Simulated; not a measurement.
# AsAu: one candidate structure, part 2 of 4

Where does AsAu go from the start given, FeSi (B20) type (P2_13, No. 198)?

DFT PBE, scalar-relativistic, plane waves, PAW.

**3. Rough relaxation on the coarse mesh (candidate A)**

Edit input.yaml of step 2 so:

```diff
@@ -27 +27,6 @@
   eigenvalues: true
+relax:
+  adjacent_minimum: "off"
+  f_tol: 0.04
+  max_steps: 70
+  cell: { stress_tol: 0.4 }
```

Started as:

```bash
$ dft run input.yaml --threads 1 --pin off --max-ram 2560MiB --backend cpu --events-out ev --progress --plain --runs-dir out
```

What it wrote:

```text
Warning: RAYON_NUM_THREADS=1 ignored (pool sized by the plan → 1); use --threads N
Engine: dft, x86_64-unknown-linux-gnu
Pseudopotentials: kind: paw
Pseudopotential: As, paw, valence charge 15, recommended cutoff 420 eV (normal), As.paw
Pseudopotential: Au, paw, valence charge 19, recommended cutoff 420 eV (normal), Au.paw
Functional definition: PBE
  parameter kappa = 0.804
  parameter beta = 0.06672455060314922
  exchange = pbe_x(kappa = kappa, mu = beta*pi^2/3)
  correlation = pbe_c(beta = beta)
Crystal: 8 atoms, lattice volume = 144.709 Å³
Basis set: ecut = 420 eV, 2801 PW (Γ), exchange–correlation on 72×72×72 points (8 copies of the dense FFT grid, shifted against one another)
Bands: 82, of which v1, the nominal top of the filled ones, is band 68 counted from 1 (67 counted from 0)
Symmetry: 12 space group operations
Space group: P213 (ITA 198), of the structure as read, at distance tolerance 5.3e-5 Å
k-points: 11 of 64 (time reversal used)
Non-local potential: As, projectors of the file, l = 0: 2, l = 1: 2, l = 2: 3, l = 3: 1
Non-local potential: Au, projectors of the file, l = 0: 3, l = 1: 2, l = 2: 2, l = 3: 1
PAW form: soft (Blöchl's): semilocal exchange-correlation on the pseudo side does not see the compensation charge
PAW one-centre angular grid: As, 590 points (default); XC on 64 Gauss nodes
PAW one-centre angular grid: Au, 590 points (default); XC on 64 Gauss nodes
Initial density: superposition of atomic densities (neutral atoms: chi_scale 0, normalization atom), corrected by the library's trained network
Initial wavefunctions: pseudopotential atomic-orbital guess
Functional: x = pbe(κ = 0.804, μ = 0.2195149727645171), c = pbe(β = 0.06672455060314922)
SCF iter   1: F=—  HF=-72018.893354 eV  |F-HF|=—  |Δ(HF+E_count)|=         —  Δρ=2.68e-3  dr2=6.36e-3  ethr=1.77e-3  ⟨swp⟩=5.4  Hψ=2951  notcnv=0  defer=8
preconditioner: auto → Kerker (q_TF=auto, 2.700 Å⁻¹)  [metal: Δε(μ)=0.059 eV  Ē_g=9.360 eV  σ=0.100 eV  W_gap=0.32  n_scr=56 (ndim 8)  ℏωp=24.7 eV  f_vac=0.000  D(μ)=5.51/eV (n_scr^D=32)]
SCF iter   2: F=—  HF=-72018.897402 eV  |F-HF|=—  |Δ(HF+E_count)|=   4.05e-3  Δρ=1.51e-3  dr2=1.62e-3  ethr=4.68e-6  ⟨swp⟩=2.0  Hψ=1361  notcnv=0  defer=13
SCF iter   3: F=—  HF=-72018.898220 eV  |F-HF|=—  |Δ(HF+E_count)|=   8.18e-4  Δρ=3.92e-4  dr2=1.59e-4  ethr=1.19e-6  ⟨swp⟩=2.4  Hψ=1300  notcnv=0  defer=13
SCF iter   4: F=—  HF=-72018.898229 eV  |F-HF|=—  |Δ(HF+E_count)|=   8.79e-6  Δρ=1.06e-4  dr2=1.73e-5  ethr=1.17e-7  ⟨swp⟩=2.0  Hψ=1411  notcnv=0  defer=13
SCF iter   5: F=—  HF=-72018.898285 eV  |F-HF|=—  |Δ(HF+E_count)|=   5.67e-5  Δρ=4.89e-5  dr2=3.83e-6  ethr=1.27e-8  ⟨swp⟩=2.0  Hψ=1134  notcnv=0  defer=13
SCF iter   6: F=—  HF=-72018.898286 eV  |F-HF|=—  |Δ(HF+E_count)|=   3.29e-7  Δρ=1.18e-5  dr2=2.44e-7  ethr=2.82e-9  ⟨swp⟩=2.8  Hψ=1194  notcnv=0  defer=13
SCF iter   7: F=-72018.898286 eV  HF=-72018.898286 eV  |F-HF|=8.12e-9  |Δ(HF+E_count)|=   2.65e-8  Δρ=2.97e-6  dr2=1.61e-8  ethr=7.35e-11  ⟨swp⟩=8.4  Hψ=3644  notcnv=0
SCF 1 converged in 7 iterations: F = -72018.898286 eV  dr2 = 1.61e-8
relax step   1: F+E_penalty+E_count = -72018.89828574 eV  Δ(F+E_penalty+E_count) = +0.000e0 eV  max|allowed force component| = 2.343e-1 eV/Å  Δτ_max = 0.0000 Å  P = +9.275 GPa  Ω = 144.709 Å³  (7 SCF iters, dr2 threshold 1.00e-7 eV, accepted)
Crystal: 8 atoms, lattice volume = 167.180 Å³
Basis set: ecut = 420 eV, 3239 PW (Γ), exchange–correlation on 72×72×72 points (8 copies of the dense FFT grid, shifted against one another)
Initial density: handed on by an earlier stage of this run
Initial wavefunctions: those handed on with the density
iter 1 solved again at ethr=7.39e-4 eV; its pass at ethr=3.10e-3 eV (dr2=1.01e0 eV) is discarded
SCF iter   1: F=—  HF=-72019.353614 eV  |F-HF|=—  |Δ(HF+E_count)|=         —  Δρ=1.65e-2  dr2=1.01e0  ethr=7.39e-4  ⟨swp⟩=2.1  Hψ=4695  notcnv=0
preconditioner: auto → Resta (q_TF=auto, 2.636 Å⁻¹)  ε∞=8.0  [insulator: Δε(μ)=0.113 eV  Ē_g=8.666 eV  σ=0.100 eV  W_gap=0.56  n_scr=56 (ndim 8)  ℏωp=23.0 eV  f_vac=0.000  D(μ)=6.26/eV (n_scr^D=56)  ε∞_Penn≈8.0]
SCF iter   2: F=—  HF=-72019.126062 eV  |F-HF|=—  |Δ(HF+E_count)|=   2.28e-1  Δρ=5.91e-3  dr2=8.40e-2  ethr=7.39e-4  ⟨swp⟩=2.4  Hψ=1331  notcnv=0
preconditioner: auto → Kerker (q_TF=auto, 2.636 Å⁻¹)  [metal: Δε(μ)=0.080 eV  Ē_g=8.521 eV  σ=0.100 eV  W_gap=0.41  n_scr=56 (ndim 8)  ℏωp=23.0 eV  f_vac=0.000  D(μ)=6.71/eV (n_scr^D=56)]
SCF iter   3: F=—  HF=-72019.103952 eV  |F-HF|=—  |Δ(HF+E_count)|=   2.21e-2  Δρ=2.79e-3  dr2=1.54e-2  ethr=6.18e-5  ⟨swp⟩=2.0  Hψ=1326  notcnv=0
SCF iter   4: F=—  HF=-72019.100285 eV  |F-HF|=—  |Δ(HF+E_count)|=   3.67e-3  Δρ=7.44e-4  dr2=7.14e-4  ethr=1.13e-5  ⟨swp⟩=2.0  Hψ=1560  notcnv=0
SCF iter   5: F=—  HF=-72019.099812 eV  |F-HF|=—  |Δ(HF+E_count)|=   4.74e-4  Δρ=2.76e-4  dr2=9.81e-5  ethr=5.25e-7  ⟨swp⟩=2.0  Hψ=1440  notcnv=0
SCF iter   6: F=—  HF=-72019.099824 eV  |F-HF|=—  |Δ(HF+E_count)|=   1.22e-5  Δρ=6.06e-5  dr2=6.19e-6  ethr=7.21e-8  ⟨swp⟩=2.0  Hψ=1542  notcnv=0
SCF iter   7: F=-72019.099823 eV  HF=-72019.099823 eV  |F-HF|=4.79e-8  |Δ(HF+E_count)|=   5.33e-7  Δρ=1.63e-5  dr2=5.27e-7  ethr=5.88e-10  ⟨swp⟩=9.8  Hψ=4552  notcnv=0
SCF 2 converged in 7 iterations: F = -72019.099823 eV  dr2 = 5.27e-7
relax step   2: F+E_penalty+E_count = -72019.09982321 eV  Δ(F+E_penalty+E_count) = -2.015e-1 eV  max|allowed force component| = 1.388e-1 eV/Å  Δτ_max = 0.0599 Å  P = -5.188 GPa  Ω = 167.180 Å³  energy of the carried Pulay correction = -5.719e-3 eV  (7 SCF iters, dr2 threshold 8.00e-7 eV, accepted)
Crystal: 8 atoms, lattice volume = 159.378 Å³
Basis set: ecut = 420 eV, 3119 PW (Γ), exchange–correlation on 72×72×72 points (8 copies of the dense FFT grid, shifted against one another)
iter 1 solved again at ethr=7.32e-5 eV; its pass at ethr=3.10e-3 eV (dr2=9.96e-2 eV) is discarded
SCF iter   1: F=—  HF=-72019.284891 eV  |F-HF|=—  |Δ(HF+E_count)|=         —  Δρ=5.49e-3  dr2=1.02e-1  ethr=7.32e-5  ⟨swp⟩=2.0  Hψ=4449  notcnv=0
preconditioner: auto → Kerker (q_TF=auto, 2.657 Å⁻¹)  [metal: Δε(μ)=0.044 eV  Ē_g=8.720 eV  σ=0.100 eV  W_gap=0.24  n_scr=56 (ndim 8)  ℏωp=23.5 eV  f_vac=0.000  D(μ)=6.60/eV (n_scr^D=56)]
SCF iter   2: F=—  HF=-72019.264082 eV  |F-HF|=—  |Δ(HF+E_count)|=   2.08e-2  Δρ=2.03e-3  dr2=1.37e-2  ethr=7.32e-5  ⟨swp⟩=1.9  Hψ=1142  notcnv=0
SCF iter   3: F=—  HF=-72019.260791 eV  |F-HF|=—  |Δ(HF+E_count)|=   3.29e-3  Δρ=8.49e-4  dr2=1.45e-3  ethr=1.01e-5  ⟨swp⟩=2.3  Hψ=1442  notcnv=0
SCF iter   4: F=—  HF=-72019.260457 eV  |F-HF|=—  |Δ(HF+E_count)|=   3.35e-4  Δρ=1.51e-4  dr2=4.35e-5  ethr=1.07e-6  ⟨swp⟩=2.0  Hψ=1652  notcnv=0
SCF iter   5: F=—  HF=-72019.260340 eV  |F-HF|=—  |Δ(HF+E_count)|=   1.17e-4  Δρ=8.43e-5  dr2=1.06e-5  ethr=3.20e-8  ⟨swp⟩=2.0  Hψ=1478  notcnv=0
SCF iter   6: F=-72019.260339 eV  HF=-72019.260339 eV  |F-HF|=1.54e-8  |Δ(HF+E_count)|=   7.19e-7  Δρ=1.72e-5  dr2=6.32e-7  ethr=5.88e-10  ⟨swp⟩=5.5  Hψ=4476  notcnv=0
SCF 3 converged in 6 iterations: F = -72019.260339 eV  dr2 = 6.32e-7
relax step   3: F+E_penalty+E_count = -72019.26033903 eV  Δ(F+E_penalty+E_count) = -1.605e-1 eV  max|allowed force component| = 9.969e-2 eV/Å  Δτ_max = 0.0046 Å  P = -1.388 GPa  Ω = 159.378 Å³  energy of the carried Pulay correction = -3.829e-3 eV  (6 SCF iters, dr2 threshold 8.00e-7 eV, accepted)
[... from here on, the SCF cycles and remarks between the steps are left out ...]
relax step   4: F+E_penalty+E_count = -72019.29257007 eV  Δ(F+E_penalty+E_count) = -3.223e-2 eV  max|allowed force component| = 7.400e-2 eV/Å  Δτ_max = 0.0391 Å  P = -0.756 GPa  Ω = 159.214 Å³  energy of the carried Pulay correction = -3.788e-3 eV  (6 SCF iters, dr2 threshold 8.00e-7 eV, accepted)
relax step   5: F+E_penalty+E_count = -72019.43241020 eV  Δ(F+E_penalty+E_count) = -1.398e-1 eV  max|allowed force component| = 1.025e-1 eV/Å  Δτ_max = 0.1967 Å  P = +1.658 GPa  Ω = 161.252 Å³  energy of the carried Pulay correction = -4.292e-3 eV  (8 SCF iters, dr2 threshold 8.00e-7 eV, accepted)
relax step   6: F+E_penalty+E_count = -72019.58965593 eV  Δ(F+E_penalty+E_count) = -1.572e-1 eV  max|allowed force component| = 9.370e-2 eV/Å  Δτ_max = 0.1982 Å  P = +2.482 GPa  Ω = 167.105 Å³  energy of the carried Pulay correction = -5.702e-3 eV  (8 SCF iters, dr2 threshold 8.00e-7 eV, accepted)
relax step   7: F+E_penalty+E_count = -72019.75349744 eV  Δ(F+E_penalty+E_count) = -1.638e-1 eV  max|allowed force component| = 9.497e-2 eV/Å  Δτ_max = 0.1951 Å  P = +3.034 GPa  Ω = 174.099 Å³  energy of the carried Pulay correction = -7.319e-3 eV  (8 SCF iters, dr2 threshold 8.00e-7 eV, accepted)
relax step   8: F+E_penalty+E_count = -72019.86647985 eV  Δ(F+E_penalty+E_count) = -1.130e-1 eV  max|allowed force component| = 2.967e-1 eV/Å  Δτ_max = 0.1928 Å  P = +0.216 GPa  Ω = 188.245 Å³  energy of the carried Pulay correction = -1.039e-2 eV  (7 SCF iters, dr2 threshold 8.00e-7 eV, accepted)
relax step   9: F+E_penalty+E_count = -72019.92170791 eV  Δ(F+E_penalty+E_count) = -5.523e-2 eV  max|allowed force component| = 3.613e-2 eV/Å  Δτ_max = 0.0908 Å  P = +0.083 GPa  Ω = 190.296 Å³  energy of the carried Pulay correction = -1.081e-2 eV  (7 SCF iters, dr2 threshold 8.00e-7 eV, accepted)
relax step  10: F+E_penalty+E_count = -72019.96078446 eV  Δ(F+E_penalty+E_count) = -3.908e-2 eV  max|allowed force component| = 3.599e-2 eV/Å  Δτ_max = 0.0000 Å  P = +0.494 GPa  Ω = 190.296 Å³  stress off target by 4.94e-1 GPa  SCF on the basis re-selected at this cell (its energy is not comparable with the rows above)  (7 SCF iters)
relax step  11: F+E_penalty+E_count = -72019.96553672 eV  Δ(F+E_penalty+E_count) = -4.752e-3 eV  max|allowed force component| = 6.390e-3 eV/Å  Δτ_max = 0.0441 Å  P = -0.163 GPa  Ω = 193.884 Å³  energy of the carried Pulay correction = -8.156e-4 eV  (6 SCF iters, dr2 threshold 6.09e-7 eV, accepted)
iter 1 solved again at ethr=1.61e-7 eV; its pass at ethr=3.10e-3 eV (dr2=2.19e-4 eV) is discarded
SCF iter   1: F=—  HF=-72019.963894 eV  |F-HF|=—  |Δ(HF+E_count)|=         —  Δρ=2.61e-4  dr2=3.30e-6  ethr=1.61e-7  ⟨swp⟩=3.0  Hψ=5236  notcnv=0
preconditioner: auto → LDOS  [metal: Δε(μ)=0.100 eV  Ē_g=9.108 eV  σ=0.100 eV  W_gap=0.50  n_scr=56 (ndim 8)  ℏωp=21.3 eV  f_vac=0.067  D(μ)=7.79/eV (n_scr^D=80)  β→1.0]
SCF iter   2: F=—  HF=-72019.966275 eV  |F-HF|=—  |Δ(HF+E_count)|=   2.38e-3  Δρ=1.06e-5  dr2=1.29e-7  ethr=2.43e-9  ⟨swp⟩=2.0  Hψ=1479  notcnv=0
SCF iter   3: F=—  HF=-72019.966272 eV  |F-HF|=—  |Δ(HF+E_count)|=   2.44e-6  Δρ=9.11e-6  dr2=9.36e-8  ethr=3.76e-12  ⟨swp⟩=7.0  Hψ=4308  notcnv=0
SCF iter   4: F=—  HF=-72019.966274 eV  |F-HF|=—  |Δ(HF+E_count)|=   1.86e-6  Δρ=2.88e-6  dr2=1.87e-8  ethr=6.88e-11  ⟨swp⟩=2.0  Hψ=1461  notcnv=0
SCF iter   5: F=-72019.966274 eV  HF=-72019.966274 eV  |F-HF|=7.71e-10  |Δ(HF+E_count)|=   1.19e-7  Δρ=6.56e-7  dr2=1.25e-9  ethr=3.76e-12  ⟨swp⟩=4.0  Hψ=3020  notcnv=0
SCF 12 converged in 5 iterations: F = -72019.966274 eV  dr2 = 1.25e-9
relax step  12: F+E_penalty+E_count = -72019.96627414 eV  Δ(F+E_penalty+E_count) = -7.374e-4 eV  max|allowed force component| = 6.393e-3 eV/Å  Δτ_max = 0.0000 Å  P = -0.169 GPa  Ω = 193.884 Å³  stress off target by 1.69e-1 GPa  SCF on the basis re-selected at this cell (its energy is not comparable with the rows above)  (5 SCF iters)
basis re-selected at this cell: Δ(F+E_penalty+E_count) = -7.374e-4 eV, ΔP = -0.006 GPa vs the last step (what re-selecting the basis moved, of the pressure what is left beyond the Pulay correction that the steps carried, after the strain that the cell walked since its last selection, with what the two solves' SCF thresholds leave and, on support functions, any second-order correction that the steps lacked; it is no measure of the basis error at this ecutwfc). This SCF's stress stands 1.69e-1 GPa from its target on what of the cell is left free (relax.cell.stress_tol is 4.00e-1 GPa) and its largest allowed force component is 6.39e-3 eV/Å (relax.f_tol is 4.00e-2 eV/Å): within both
SCF converged after 5 iterations
Free energy (F): -72019.966274 eV
Harris-Foulkes:  -72019.966274 eV  (|F-HF|=7.71e-10)
Internal energy: -72019.927339 eV  (E = F + TS)
E sigma→0 (E₀):  -72019.946807 eV
Entropy (-TS):   -0.038935 eV (-4.867 meV/atom)
Fermi energy:    10.743499 eV
--- Per-component energies (eV) ---
  E_band       = -2505.178061
  E_kinetic    = 2820.667081
  E_local      = -17575.704597  (includes V_loc(G=0)·N_el)
  E_nonlocal   = -2391.450855
  E_hartree    = 8284.787850
  E_xc         = -1225.103097
  E_vxc        = -1412.603394  (∫ρ·V_xc dr)
  E_paw        = -46164.881018  (= ΣΔE_a)
  E_vpaw       = -515.667990  (= ΣTr[D̂ρ^β])
  E_aug_tail   = 0.005681  (compensation charges beyond the density's cutoff)
  E_ewald      = -15768.248385
  E_smearing   = -0.038935  (= −TS)
  E_closure    = 0.000000  (closes the sum)
  Σ components = -72019.966274   (vs F -72019.966274, Δ=0.00e0)
--- Forces (eV/Å), atoms counted from 1 ---
  atom   1  As    -0.00241658    -0.00241658    -0.00241658
  atom   2  As     0.00241658     0.00241658    -0.00241658
  atom   3  As    -0.00241658     0.00241658     0.00241658
  atom   4  As     0.00241658    -0.00241658     0.00241658
  atom   5  Au    -0.00639256    -0.00639256    -0.00639256
  atom   6  Au     0.00639256     0.00639256    -0.00639256
  atom   7  Au    -0.00639256     0.00639256     0.00639256
  atom   8  Au     0.00639256    -0.00639256     0.00639256
  max |Σ_I F_I| component: 6.59e-17 eV/Å
--- Stress (GPa, compression-positive) ---
       -0.169311      -0.000000      -0.000000
       -0.000000      -0.169311      -0.000000
       -0.000000      -0.000000      -0.169311
  P = ⅓ Tr σ = -0.1693 GPa (-1.693 kbar)
--- Band table (eV; the first three rows and the last of 11) ---
  k-point 0: bands = ["-95.1195", "-95.1195", "-95.1195", "-95.1195", "-46.6158", "-46.6158", "-46.6158", "-46.6151", "-46.5111", "-46.5111", "-46.5111", "-46.5101", "-46.5101", "-46.5095", "-46.5095", "-46.5095", "-25.1471", "-25.1471", "-25.1471", "-25.1468", "-25.1468", "-25.1468", "-25.1462", "-25.1462", "-25.1007", "-25.1007", "-25.1007", "-25.1005", "-25.1005", "-25.1004", "-25.1004", "-25.1004", "-25.0983", "-25.0983", "-25.0983", "-25.0968", "-1.4565", "-0.0809", "-0.0809", "-0.0809", "4.7030", "4.7030", "4.7030", "5.2005", "5.2005", "5.2005", "5.8549", "5.8549", "6.1943", "6.1943", "6.1943", "6.2892", "6.6119", "6.6119", "6.6736", "6.6736", "6.6736", "6.9211", "6.9211", "6.9211", "7.2377", "7.2377", "7.2377", "9.2362", "9.7080", "9.7080", "9.7080", "10.0589", "10.0589", "12.5335", "13.0623", "13.0623", "13.0623", "14.6861", "14.6861", "14.6861", "15.1800", "15.1800", "15.1800", "17.4157", "17.4157", "17.4157"]
  k-point 1: bands = ["-95.1195", "-95.1195", "-95.1195", "-95.1194", "-46.6159", "-46.6159", "-46.6156", "-46.6152", "-46.5112", "-46.5111", "-46.5107", "-46.5101", "-46.5100", "-46.5097", "-46.5097", "-46.5095", "-25.1471", "-25.1471", "-25.1470", "-25.1468", "-25.1467", "-25.1467", "-25.1463", "-25.1463", "-25.1009", "-25.1007", "-25.1007", "-25.1006", "-25.1005", "-25.1004", "-25.1003", "-25.1003", "-25.0983", "-25.0983", "-25.0981", "-25.0970", "-1.2849", "-0.3211", "-0.0819", "-0.0793", "4.7501", "4.8742", "4.9235", "5.1104", "5.2239", "5.3302", "5.7669", "5.8203", "5.9963", "6.0344", "6.1115", "6.1660", "6.3780", "6.5249", "6.5722", "6.6205", "6.6638", "6.7193", "6.9122", "6.9700", "7.2882", "7.2981", "8.3428", "9.1963", "9.3519", "9.6803", "9.6851", "10.1141", "10.3899", "11.5515", "12.3888", "12.5160", "14.1852", "14.8038", "14.9835", "15.4250", "15.5153", "15.7076", "16.2066", "16.5446", "18.0634", "18.1672"]
  k-point 2: bands = ["-95.1195", "-95.1195", "-95.1194", "-95.1194", "-46.6159", "-46.6159", "-46.6154", "-46.6154", "-46.5112", "-46.5112", "-46.5102", "-46.5102", "-46.5099", "-46.5099", "-46.5097", "-46.5097", "-25.1471", "-25.1471", "-25.1469", "-25.1469", "-25.1466", "-25.1466", "-25.1465", "-25.1465", "-25.1009", "-25.1009", "-25.1006", "-25.1006", "-25.1005", "-25.1005", "-25.1002", "-25.1002", "-25.0983", "-25.0983", "-25.0976", "-25.0976", "-0.8347", "-0.8347", "-0.0823", "-0.0823", "4.8861", "4.8861", "5.2510", "5.2510", "5.4701", "5.4701", "5.5856", "5.5856", "5.8388", "5.8388", "5.9365", "5.9365", "6.2881", "6.2881", "6.5041", "6.5041", "6.6636", "6.6636", "6.9086", "6.9086", "7.6657", "7.6657", "8.7633", "8.7633", "9.5937", "9.5937", "10.0015", "10.0015", "11.2494", "11.2494", "11.3966", "11.3966", "15.0617", "15.0617", "15.2297", "15.2297", "16.3935", "16.3935", "17.8099", "17.8099", "18.2767", "18.2767"]
  k-point 10: bands = ["-95.1195", "-95.1195", "-95.1195", "-95.1195", "-46.6157", "-46.6157", "-46.6157", "-46.6157", "-46.5110", "-46.5110", "-46.5110", "-46.5110", "-46.5095", "-46.5095", "-46.5095", "-46.5095", "-25.1469", "-25.1469", "-25.1469", "-25.1469", "-25.1466", "-25.1466", "-25.1466", "-25.1466", "-25.1006", "-25.1006", "-25.1006", "-25.1006", "-25.1005", "-25.1005", "-25.1005", "-25.1005", "-25.0979", "-25.0979", "-25.0979", "-25.0979", "-0.4462", "-0.4462", "-0.4462", "-0.4462", "5.2814", "5.2814", "5.2814", "5.2814", "5.3783", "5.3783", "5.3783", "5.3783", "5.9168", "5.9168", "5.9168", "5.9168", "6.6026", "6.6026", "6.6026", "6.6026", "6.6380", "6.6380", "6.6380", "6.6380", "6.9692", "6.9692", "6.9692", "6.9692", "11.3037", "11.3037", "11.3037", "11.3037", "12.0163", "12.0163", "12.0163", "12.0163", "13.9167", "13.9167", "13.9167", "13.9167", "17.7578", "17.7578", "17.7578", "17.7578", "18.3120", "18.3120"]
--- Relaxed structure (10 steps of the walk, 10 accepted, 2 SCFs on fresh bases) ---
  F+E_penalty+E_count = -72019.96627414 eV   max|allowed force component| = 6.393e-3 eV/Å   (the final SCF, on the basis selected at the relaxed cell)
  cell:  # Å, volume = 193.8835 Å³
    - [5.787801452561396, -1.643460219210441e-32, 3.4211388289180104e-49]
    - [-8.217301096052207e-33, 5.787801452561396, -1.5407439555097887e-33]
    - [-3.0814879110195774e-33, -1.0271626370065256e-33, 5.787801452561396]
  atoms:
    - { symbol: As, position: [0.029469692851141066, 0.029469692851141063, 0.029469692851141066] }
    - { symbol: As, position: [0.4705303071488588, 0.9705303071488591, 0.5294696928511413] }
    - { symbol: As, position: [0.5294696928511413, 0.4705303071488588, 0.9705303071488591] }
    - { symbol: As, position: [0.9705303071488591, 0.5294696928511413, 0.4705303071488588] }
    - { symbol: Au, position: [0.7811740589283478, 0.7811740589283478, 0.7811740589283478] }
    - { symbol: Au, position: [0.7188259410716523, 0.21882594107165224, 0.28117405892834774] }
    - { symbol: Au, position: [0.28117405892834774, 0.7188259410716523, 0.21882594107165224] }
    - { symbol: Au, position: [0.21882594107165224, 0.28117405892834774, 0.7188259410716523] }
```

Run time: 83 s. Hardware: 1 thread of Intel Xeon 6975P-C (Granite Rapids), shared host; peak memory 0.51 GiB.

Relaxation path:

| step | E - E(step 1) (eV/cell) | largest force component (eV/Å) | pressure (GPa) | volume (Å³) |
| --- | --- | --- | --- | --- |
| 1 | 0.0000 | 0.2343 | 9.27 | 144.71 |
| 2 | -0.2015 | 0.1388 | -5.19 | 167.18 |
| 3 | -0.3621 | 0.0997 | -1.39 | 159.38 |
| 4 | -0.3943 | 0.0740 | -0.76 | 159.21 |
| 5 | -0.5341 | 0.1025 | 1.66 | 161.25 |
| 6 | -0.6914 | 0.0937 | 2.48 | 167.10 |
| 7 | -0.8552 | 0.0950 | 3.03 | 174.10 |
| 8 | -0.9682 | 0.2967 | 0.22 | 188.25 |
| 9 | -1.0234 | 0.0361 | 0.08 | 190.30 |
| 10 | -1.0625 | 0.0360 | 0.49 | 190.30 |
| 11 | -1.0673 | 0.0064 | -0.16 | 193.88 |
| 12 | -1.0680 | 0.0064 | -0.17 | 193.88 |

Step 1 is the start. Steps 10, 12 each repeat the geometry before them on a plane-wave basis chosen anew, so the energy can jump there without any move.

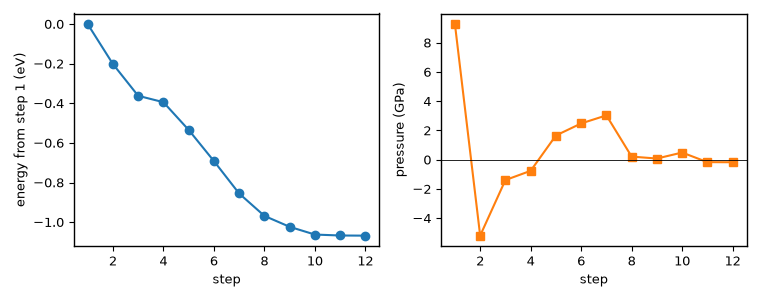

Energy and pressure along the relaxation.

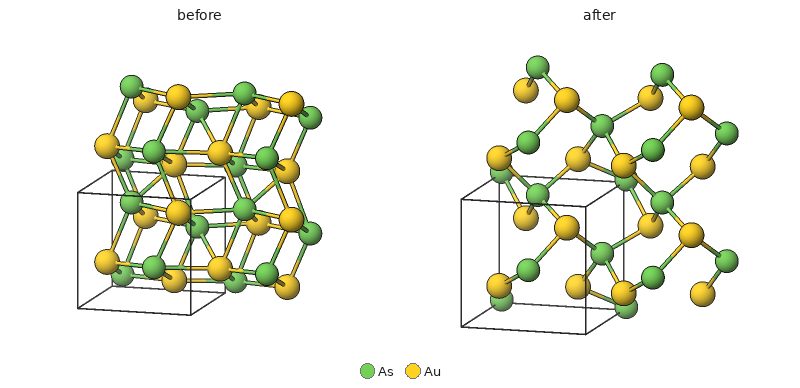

The structure before (left) and after (right) the relaxation, drawn at the same scale.

|  | before | after | change |
| --- | --- | --- | --- |
| a (Å) | 5.250 | 5.788 | +10.2 % |
| b (Å) | 5.250 | 5.788 | +10.2 % |
| c (Å) | 5.250 | 5.788 | +10.2 % |
| volume (Å³/atom) | 18.09 | 24.24 | +34.0 % |
| shortest distance (Å) | 2.633 | 2.489 | -5.4 % |
| space group (0.01 Å) | P2_13 | P2_13 | same |

Forces and stress were held to the start's 12 operations: a distortion of lower symmetry was not tested.

(Continued in part 3 of 4.)
